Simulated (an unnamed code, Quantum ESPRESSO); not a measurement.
# STM maps of W(100), 3 layers, 2×2 cell, Cl on a top site, part 2 of 4

Aim: filled- and empty-state images of W(100), 3 layers, 2×2 cell, Cl on a top site in the Tersoff-Hamann picture.

Quantum ESPRESSO 7.5; plane-wave DFT, PBE, GBRV ultrasoft pseudopotentials; geometry and cross-check by the unnamed code with PAW datasets.

So far. Step 2 (Relaxation with the unnamed code): The relaxation lowers the energy by 62 meV an atom. Held were the atoms numbered 1, 2, 3 and 4; the forces quoted are those on the free ones.

### 3. Ground state

The faces differ, yet the run goes without a dipole correction: the window maps sit close to the surface, but its vacuum levels are no clean work functions.

Level of this step: plane-wave DFT, PBE, GBRV ultrasoft pseudopotentials (Quantum ESPRESSO 7.5).

File scf.in:

```
&control
  prefix = 'scf'
  outdir = './out'
  pseudo_dir = './pseudo'
  calculation = 'scf'
  tprnfor = .true.
/
&system
  ibrav = 0
  nat = 13
  ntyp = 2
  ecutwfc = 40
  ecutrho = 200
  occupations = 'smearing'
  smearing = 'gaussian'
  degauss = 0.01
/
&electrons
  conv_thr = 1e-07
  mixing_beta = 0.4
  electron_maxstep = 120
  mixing_mode = 'local-TF'
/
ATOMIC_SPECIES
  W   183.8400  w_pbe_v1.2.uspp.F.UPF
  Cl  35.4500  cl_pbe_v1.4.uspp.F.UPF
CELL_PARAMETERS angstrom
  6.32000000000000 0.00000000000000 0.00000000000000
  0.00000000000000 6.32000000000000 0.00000000000000
  0.00000000000000 0.00000000000000 20.16000000000000
ATOMIC_POSITIONS crystal
  W   0.000000000000 0.000000000000 0.372023809500
  W   0.000000000000 0.500000000000 0.372023809500
  W   0.500000000000 0.000000000000 0.372023809500
  W   0.500000000000 0.500000000000 0.372023809500
  W   0.249155548831 0.249155548831 0.446157954751
  W   0.249155548831 0.750844451169 0.446157954751
  W   0.750844451169 0.249155548831 0.446157954751
  W   0.750844451169 0.750844451169 0.446157954751
  W   -0.000000000000 0.000000000000 0.524631878220
  W   -0.000000000000 0.500000000000 0.518705600124
  W   0.500000000000 -0.000000000000 0.518705600124
  W   0.500000000000 0.500000000000 0.518890476131
  Cl  -0.000000000000 0.000000000000 0.639645472889
K_POINTS automatic
  4 4 1 0 0 0
```

On the command line:

```console
$ OMP_NUM_THREADS=1 mpirun -n 4 pw.x -nk 1 -in scf.in > scf.out
```

The log of the run:

```text
Program PWSCF v.7.5 starts
[citation notice left out]

     Parallel version (MPI & OpenMP), running on       4 processor cores
     Number of MPI processes:                 4
     Threads/MPI process:                     1

     MPI processes distributed on     1 nodes
[...]
Current dimensions of program PWSCF are:
     Max number of different atomic species (ntypx) = 10
     Max number of k-points (npk) =  40000
     Max angular momentum in pseudopotentials (lmaxx) =  4
     Message from routine setup:
     using ibrav=0 with symmetry is DISCOURAGED, use correct ibrav instead

     R & G space division:  proc/nbgrp/npool/nimage =       4
     Subspace diagonalization in iterative solution of the eigenvalue problem:
     a serial algorithm will be used

     Parallelization info
     --------------------
     sticks:   dense  smooth     PW     G-vecs:    dense   smooth      PW
     Min         563     451    126                64848    46389    6894
     Max         564     455    128                64853    46390    6899
     Sum        2253    1813    509               259399   185557   27581

     Using Slab Decomposition

     bravais-lattice index     =            0
     lattice parameter (alat)  =      11.9431  a.u.
     unit-cell volume          =    5434.0207 (a.u.)^3
     number of atoms/cell      =           13
     number of atomic types    =            2
     number of electrons       =       175.00
     number of Kohn-Sham states=          106
     kinetic-energy cutoff     =      40.0000  Ry
     charge density cutoff     =     200.0000  Ry
     scf convergence threshold =      1.0E-07
     mixing beta               =       0.4000
     number of iterations used =            8  local-TF  mixing
     Exchange-correlation=  SLA  PW   PBX  PBC
                           (   1   4   3   4   0   0   0)

     celldm(1)=  11.943069  celldm(2)=   0.000000  celldm(3)=   0.000000
     celldm(4)=   0.000000  celldm(5)=   0.000000  celldm(6)=   0.000000

     crystal axes: (cart. coord. in units of alat)
               a(1) = (   1.000000   0.000000   0.000000 )
               a(2) = (   0.000000   1.000000   0.000000 )
               a(3) = (   0.000000   0.000000   3.189873 )

     reciprocal axes: (cart. coord. in units 2 pi/alat)
               b(1) = (  1.000000  0.000000  0.000000 )
               b(2) = (  0.000000  1.000000  0.000000 )
               b(3) = (  0.000000  0.000000  0.313492 )

     PseudoPot. # 1 for W  read from file:
     ./pseudo/w_pbe_v1.2.uspp.F.UPF
     Pseudo is Ultrasoft + core correction, Zval = 14.0
     Generated by new atomic code, or converted to UPF format
     Using radial grid of  923 points,  8 beta functions with:
                l(1) =   0
                l(2) =   0
                l(3) =   0
                l(4) =   1
                l(5) =   1
                l(6) =   2
                l(7) =   2
                l(8) =   3
     Q(r) pseudized with  6 coefficients,  rinner =    1.350   1.350   1.350
                                                       1.350   1.350   1.350
                                                       1.350

     PseudoPot. # 2 for Cl read from file:
     ./pseudo/cl_pbe_v1.4.uspp.F.UPF
     Pseudo is Ultrasoft + core correction, Zval =  7.0
     Generated by new atomic code, or converted to UPF format
     Using radial grid of  909 points,  6 beta functions with:
                l(1) =   0
                l(2) =   0
                l(3) =   1
                l(4) =   1
                l(5) =   2
                l(6) =   2
     Q(r) pseudized with  8 coefficients,  rinner =    1.300   1.300   1.300
                                                       1.300   1.300

     atomic species   valence    mass     pseudopotential
     W                14.00   183.84000     W ( 1.00)
     Cl                7.00    35.45000     Cl( 1.00)

      8 Sym. Ops. (no inversion) found

   Cartesian axes

     site n.     atom                  positions (alat units)
         1        W      tau(   1) = (   0.0000000   0.0000000   1.1867089  )
         2        W      tau(   2) = (   0.0000000   0.5000000   1.1867089  )
         3        W      tau(   3) = (   0.5000000   0.0000000   1.1867089  )
         4        W      tau(   4) = (   0.5000000   0.5000000   1.1867089  )
         5        W      tau(   5) = (   0.2491555   0.2491555   1.4231874  )
         6        W      tau(   6) = (   0.2491555   0.7508445   1.4231874  )
         7        W      tau(   7) = (   0.7508445   0.2491555   1.4231874  )
         8        W      tau(   8) = (   0.7508445   0.7508445   1.4231874  )
         9        W      tau(   9) = (   0.0000000   0.0000000   1.6735093  )
        10        W      tau(  10) = (   0.0000000   0.5000000   1.6546052  )
        11        W      tau(  11) = (   0.5000000   0.0000000   1.6546052  )
        12        W      tau(  12) = (   0.5000000   0.5000000   1.6551949  )
        13        Cl     tau(  13) = (   0.0000000   0.0000000   2.0403881  )

     number of k points=     6  Gaussian smearing, width (Ry)=  0.0100
                       cart. coord. in units 2pi/alat
        k(    1) = (   0.0000000   0.0000000   0.0000000), wk =   0.1250000
        k(    2) = (   0.0000000   0.2500000   0.0000000), wk =   0.5000000
        k(    3) = (   0.0000000  -0.5000000   0.0000000), wk =   0.2500000
        k(    4) = (   0.2500000   0.2500000   0.0000000), wk =   0.5000000
        k(    5) = (   0.2500000  -0.5000000   0.0000000), wk =   0.5000000
        k(    6) = (  -0.5000000  -0.5000000   0.0000000), wk =   0.1250000

     Dense  grid:   259399 G-vectors     FFT dimensions: (  54,  54, 180)

     Smooth grid:   185557 G-vectors     FFT dimensions: (  50,  50, 160)

     Initial potential from superposition of free atoms

     starting charge     173.7959, renormalised to     175.0000

     negative rho (up, down):  7.848E-01 0.000E+00
     Starting wfcs are  160 randomized atomic wfcs

     Self-consistent Calculation

     iteration #  1     ecut=    40.00 Ry     beta= 0.40
     Davidson diagonalization with overlap
     ethr =  1.00E-02,  avg # of iterations =  2.0

     negative rho (up, down):  7.822E-01 0.000E+00

     total energy              =   -1941.89140439 Ry
     estimated scf accuracy    <       3.85989394 Ry

[...]
-13.4009  -5.7151  -3.3015  -3.3015  -3.0964  -2.7548  -2.5583  -2.5548
    -2.4840  -2.2817  -2.1064  -1.9776  -1.6634  -1.6634  -1.6309  -1.3101
    -0.6182  -0.6182  -0.4201  -0.4201  -0.0018   0.0126   0.0931   0.1177
     0.2131   0.2131   0.3212   0.5203   0.6904   0.6904   1.6032   1.6032
     1.6621   1.6621   1.7243   2.1103   2.5091   2.5091   2.5297   2.5574
     2.6036   3.4005   3.4005   3.5073   3.5477   3.5477   3.5900   3.7416
     3.7416   3.9395   4.0512   4.0512   4.2525   4.2710   4.4567   4.4827
     4.8111   5.1588

          k = 0.0000 0.2500 0.0000 ( 23216 PWs)   bands (ev):

   -71.8772 -71.6919 -71.6699 -71.6499 -71.6465 -71.6119 -71.6036 -71.5888
   -71.4498 -71.4445 -71.4429 -71.4179 -36.5241 -36.5007 -36.4501 -36.3950
   -36.2866 -36.2789 -36.2670 -36.1690 -36.0776 -36.0740 -36.0443 -36.0009
   -35.9952 -35.9592 -35.8946 -35.8875 -35.8612 -35.8399 -35.8387 -35.8154
   -35.7529 -35.7281 -35.6877 -35.6436 -35.5505 -35.5222 -35.5041 -35.4310
   -35.3972 -35.3479 -35.3448 -35.3215 -35.3081 -35.3052 -35.2487 -35.2248
   -13.4005  -5.3868  -3.6329  -3.0099  -2.9401  -2.5595  -2.4641  -2.3980
    -2.2463  -2.1415  -1.9778  -1.9090  -1.8183  -1.6803  -1.5108  -1.4057
    -0.7354  -0.7005  -0.4635  -0.3517  -0.2363  -0.1874  -0.1856   0.1062
     0.1257   0.2733   0.2831   0.5061   0.7436   0.9669   1.0771   1.3808
     1.4611   1.7230   1.9465   1.9599   2.5417   2.6232   2.7318   2.8202
     2.8803   2.9169   3.0156   3.0626   3.0935   3.2626   3.3528   3.5363
     3.5788   3.8293   3.9279   3.9395   3.9698   4.0561   4.2734   4.2765
     4.3307   4.5457

          k = 0.0000-0.5000 0.0000 ( 23224 PWs)   bands (ev):

   -71.8770 -71.6817 -71.6788 -71.6484 -71.6483 -71.6129 -71.6057 -71.5891
   -71.4466 -71.4462 -71.4327 -71.4274 -36.4934 -36.4717 -36.4268 -36.3785
   -36.2796 -36.2322 -36.2093 -36.1972 -36.1762 -36.1347 -36.0290 -35.9875
   -35.9867 -35.9407 -35.9383 -35.9288 -35.8690 -35.8680 -35.8426 -35.8314
   -35.7934 -35.7553 -35.7371 -35.6444 -35.4630 -35.4083 -35.4079 -35.3946
   -35.3816 -35.3633 -35.3599 -35.3470 -35.3457 -35.3240 -35.2719 -35.2655
   -13.4001  -4.5612  -4.5054  -2.9362  -2.3890  -2.2691  -2.2524  -2.2446
    -2.1240  -2.1161  -2.0170  -1.7151  -1.6436  -1.5525  -1.3933  -1.3066
    -1.0984  -1.0388  -0.7919  -0.6628  -0.5746  -0.4696   0.0762   0.0908
     0.2755   0.3107   0.7584   0.7657   0.7779   0.8198   0.9083   0.9765
     1.5241   1.5693   1.5718   1.6284   2.2401   2.2576   2.3653   2.5411
     2.6463   2.8545   2.9024   3.0892   3.0919   3.1195   3.4235   3.5743
     3.6411   3.7543   3.8013   3.8068   4.0728   4.1692   4.1997   4.2155
     4.2534   4.2889

          k = 0.2500 0.2500 0.0000 ( 23219 PWs)   bands (ev):

   -71.8771 -71.6879 -71.6720 -71.6493 -71.6468 -71.6138 -71.6057 -71.5891
   -71.4445 -71.4443 -71.4428 -71.4216 -36.4927 -36.4807 -36.4056 -36.3963
   -36.2919 -36.2452 -36.2443 -36.1601 -36.1408 -36.0781 -36.0776 -36.0554
   -36.0283 -35.9312 -35.9105 -35.8753 -35.8740 -35.8397 -35.8173 -35.8109
   -35.7885 -35.7253 -35.7046 -35.6826 -35.5338 -35.5274 -35.4544 -35.3962
   -35.3818 -35.3632 -35.3543 -35.3215 -35.3118 -35.2841 -35.2534 -35.2451
   -13.4001  -5.0634  -3.3838  -3.2785  -2.8742  -2.3068  -2.2892  -2.1515
    -2.1441  -1.9984  -1.9319  -1.7813  -1.6838  -1.6800  -1.4181  -1.3764
    -0.8213  -0.6680  -0.5988  -0.5087  -0.4105  -0.2184  -0.1899  -0.0500
    -0.0394   0.0292   0.0332   0.4035   0.5895   1.0826   1.2574   1.4872
     1.7610   1.7655   1.8843   2.0579   2.1504   2.1788   2.1893   2.4173
     2.4537   2.5371   2.5769   2.9076   2.9774   3.0335   3.1255   3.2376
     3.5808   3.7055   3.7770   3.9690   4.1039   4.1208   4.1952   4.2736
     4.3199   4.4427

          k = 0.2500-0.5000 0.0000 ( 23248 PWs)   bands (ev):

   -71.8769 -71.6798 -71.6783 -71.6480 -71.6479 -71.6159 -71.6075 -71.5893
   -71.4443 -71.4430 -71.4344 -71.4296 -36.4571 -36.4314 -36.4094 -36.3567
   -36.2839 -36.2479 -36.1958 -36.1823 -36.1660 -36.1279 -36.1229 -36.1095
   -36.0007 -35.9465 -35.8810 -35.8743 -35.8704 -35.8475 -35.8303 -35.8135
   -35.7771 -35.7753 -35.7444 -35.6945 -35.4936 -35.4757 -35.4642 -35.4331
   -35.3550 -35.3479 -35.3163 -35.3146 -35.3133 -35.3009 -35.2664 -35.2644
   -13.3998  -4.2635  -4.1877  -3.0026  -2.5746  -2.3064  -2.0997  -1.9794
    -1.9088  -1.9057  -1.7174  -1.7107  -1.4504  -1.4083  -1.2655  -1.1708
    -1.0279  -0.9633  -0.8013  -0.6911  -0.4076  -0.4047  -0.3540  -0.3100
    -0.2031  -0.1689   0.2006   0.2093   0.9372   0.9636   1.0493   1.0831
     1.4051   1.5089   1.6982   1.7554   2.1423   2.2229   2.2726   2.3383
     2.4355   2.4618   2.5767   2.5876   2.6544   2.7142   2.7425   2.9222
     3.6282   3.6929   3.7220   3.7878   3.9464   3.9801   4.0098   4.5310
     4.5726   4.7226

          k =-0.5000-0.5000 0.0000 ( 23212 PWs)   bands (ev):

   -71.8767 -71.6777 -71.6777 -71.6474 -71.6474 -71.6191 -71.6093 -71.5896
   -71.4404 -71.4377 -71.4377 -71.4340 -36.4125 -36.3623 -36.3623 -36.3089
   -36.2987 -36.2743 -36.2529 -36.2529 -36.1662 -36.1469 -36.1469 -36.1315
   -35.9580 -35.9155 -35.9155 -35.8338 -35.8260 -35.8260 -35.8227 -35.8150
   -35.8120 -35.7835 -35.7628 -35.7628 -35.5056 -35.4993 -35.4993 -35.4726
   -35.3340 -35.3340 -35.2987 -35.2982 -35.2846 -35.2833 -35.2677 -35.2677
   -13.3994  -3.6611  -3.4145  -3.4145  -3.3664  -2.4233  -1.8494  -1.8494
    -1.2426  -1.2426  -1.1806  -1.1477  -1.1337  -1.1337  -1.1250  -1.1160
    -1.0654  -1.0358  -0.9326  -0.9326  -0.8289  -0.7103  -0.7103  -0.6196
    -0.2941  -0.2941  -0.2510  -0.2313   0.5397   0.5840   0.6231   0.6231
     1.6614   1.8343   1.9445   1.9445   2.0374   2.0719   2.0719   2.0856
     2.1625   2.2730   2.3374   2.3374   2.4511   2.5838   2.5838   2.6050
     3.3635   3.4692   3.4692   3.6146   3.8484   3.8484   3.8777   5.0557
     5.0927   5.1252

     the Fermi energy is     2.4628 ev

!    total energy              =   -1941.61710786 Ry
     estimated scf accuracy    <       0.00000005 Ry
     smearing contrib. (-TS)   =      -0.01461513 Ry
     internal energy E=F+TS    =   -1941.60249272 Ry

     The total energy is F=E-TS. E is the sum of the following terms:
     one-electron contribution =   -9955.51292814 Ry
     hartree contribution      =    4958.23412566 Ry
     xc contribution           =    -503.01617398 Ry
     ewald contribution        =    3558.69248373 Ry

     convergence has been achieved in  21 iterations

     negative rho (up, down):  8.069E-01 0.000E+00

     Forces acting on atoms (cartesian axes, Ry/au):

     atom    1 type  1   force =     0.00000000    0.00000000   -0.00103230
     atom    2 type  1   force =     0.00000000    0.00000000   -0.00132518
     atom    3 type  1   force =     0.00000000    0.00000000   -0.00132518
     atom    4 type  1   force =     0.00000000    0.00000000   -0.00261168
     atom    5 type  1   force =     0.00026891    0.00026891   -0.00001377
     atom    6 type  1   force =     0.00026891   -0.00026891   -0.00001377
     atom    7 type  1   force =    -0.00026891    0.00026891   -0.00001377
     atom    8 type  1   force =    -0.00026891   -0.00026891   -0.00001377
     atom    9 type  1   force =     0.00000000    0.00000000    0.00101243
     atom   10 type  1   force =     0.00000000    0.00000000    0.00165108
     atom   11 type  1   force =     0.00000000    0.00000000    0.00165108
     atom   12 type  1   force =     0.00000000    0.00000000    0.00162489
     atom   13 type  2   force =     0.00000000    0.00000000    0.00040991

     Total force =     0.004611     Total SCF correction =     0.000819
     SCF correction compared to forces is large: reduce conv_thr to get better values

[...]
=------------------------------------------------------------------------------=
   JOB DONE.
=------------------------------------------------------------------------------=
```

Hardware: 4 MPI ranks of Arm Neoverse V2, shared host.

Read from the output:

- free energy: -26417.0465 eV
- energy at zero smearing: -26416.9471 eV
- Fermi energy: 2.463 eV

Routines nest. By routine:

```csv
routine,calls
PWSCF,1
electrons,1
c_bands,21
cegterg,126
h_psi,704
fftw,80862
vloc_psi,704
sum_band,21
calbec,854
h_psi:calbec,704
add_vuspsi,704
s_psi,704
newd,22
cdiaghg,698
```

### 4. Potential by pp.x

The electrostatic potential (plot_num = 11) is written and averaged over planes.

File pot.in:

```
&inputpp
  prefix = 'scf'
  outdir = './out'
  filplot = 'pot.dat'
  plot_num = 11
/
```

On the command line:

```console
$ OMP_NUM_THREADS=1 mpirun -n 4 pp.x -in pot.in > pot.out
```

The log of the run:

```text
[banner, memory and clock lines left out]
Program POST-PROC v.7.5 starts

          URL

     ./out/scf.save/

     IMPORTANT: XC functional enforced from input :
     Exchange-correlation= PBE
                           (   1   4   3   4   0   0   0)
     Any further DFT definition will be discarded
     Please, verify this is what you really want

     negative rho (up, down):  8.069E-01 0.000E+00

     Calling punch_plot, plot_num =  11
     Writing data to file  pot.dat
     Message from routine chdens:
     namelist plot not found or invalid, exiting
```

Hardware: 4 MPI ranks.

Numbers from this step:

```
slope of the potential above                                          : -0.02746 eV/Å
upper vacuum line continued to the top atoms, over the Fermi level    : 4.507 eV
slope of the potential below                                          : -0.02845 eV/Å
lower vacuum line continued to the bottom atoms, over the Fermi level : 4.095 eV
```

The potential energy, planar mean oscillates, so the rows of the table below give means over windows of 1 Å about each position, cut where the curve ends. Its maxima inside the range that stand out by 2 % of the span (Å: eV): 8.3: -9.43, 9.7: -9.49, 12.1: 2.31. Its minima: 7.6: -10.6, 9.0: -11.1, 10.4: -10.6, 12.9: -0.299.

Electrostatic potential energy of an electron; zero at the Fermi level. Potential energy, planar mean against z; means over each step:

```csv
z (Å),"potential energy, planar mean (eV)"
0,4.30
1,4.28
2,4.25
3,4.22
4,4.17
5,3.96
6,2.24
7,-6.39
8,-9.92
9,-10.6
10,-9.97
11,-6.36
12,1.53
13,0.802
14,4.04
15,4.43
16,4.42
17,4.39
18,4.37
19,4.34
20,4.32
```

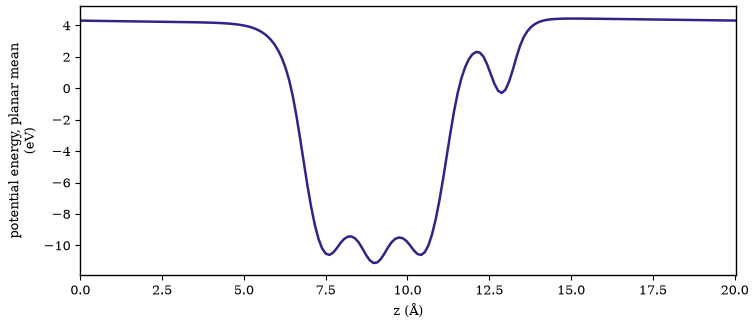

Potential energy, planar mean, plotted against z.

The vacuum slopes by 27 meV/Å, alike on both sides: the field of the images of an uncorrected polar slab, so these levels are no clean work functions.

[end of part 2 of 4]

[Logs are printed without paths, hosts, clocks, repeated set-up lines and the standing remarks that a program may print on its own settings, such as how far it seeks lower states.]

[Hosts, paths, dates, database ids (printed as entryN), source tags and the programs' standing remarks are cut or masked in the printed files.]

[Maps of the electrostatic potential energy from the unnamed code leave out the sawtooth potential of an applied field or a dipole correction, so their vacuum need not be flat; planar profiles and work functions include it.]
